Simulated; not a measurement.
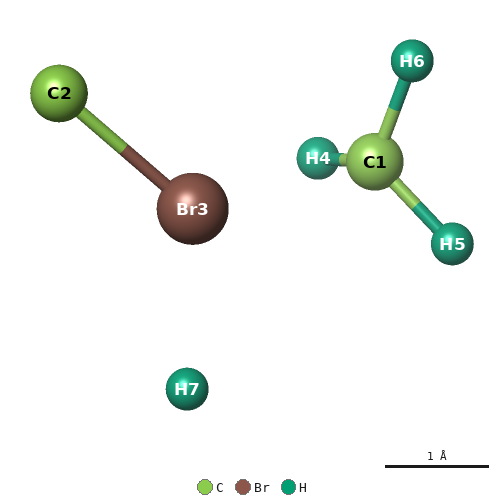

State: charge −1, singlet. The computed structure is the end point of a PBE-D4/def2-SVPD optimisation. No frequency run is at hand to confirm it as a minimum.

What are the angles H4–C1–H5, H4–C1–H6, H5–C1–H6?

```tsv
angle	degrees
H4–C1–H5	113.4
H4–C1–H6	113.8
H5–C1–H6	114.3
```

Timing: the run behind this (7 atoms in its input) took 27 s on 2 threads of Arm Neoverse V1. The host was shared, and the program was a development build.
